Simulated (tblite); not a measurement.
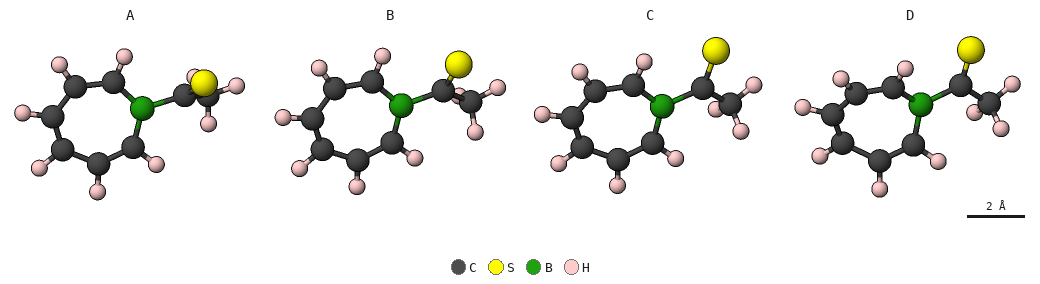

4 geometries from one relaxation of C8H9BS, in shuffled order. Style: ball-and-stick. Shown from a free direction.

Computed with GFN2-xTB geometry optimisation, gas phase in tblite. 

Q: Put them in the order of the run, from the start to the converged end.

A: D, C, B, A. They are steps 0, 40, 93, 127, at +133.9 kJ/mol, +4.93 kJ/mol, +1.57 kJ/mol relative to the last. The largest move after the best rigid fit is that of the S atom, 1.65 Å. Largest moves by element: S 1.65 Å, H 1.26 Å, C 0.47 Å, B 0.14 Å. Near-neighbour distances that change, for instance: C–S 1.450 → 1.639 Å, C–C 1.481 → 1.413 Å, B–C 1.574 → 1.524 Å, C–C 1.323 → 1.363 Å. Among the angles between lasting bonds that change: C–B–C 119.8° → 124.2°, C–C–H 117.3° → 114.1°, C–B–C 120.2° → 117.4°. Groups turn about B–C by about 50°, B–C by about 20°, B–C by about 20°. After 127 geometry steps the energy has fallen by 133.9 kJ/mol. The run took 1.9 s on 1 thread of Arm Neoverse N1, with other jobs on the host.
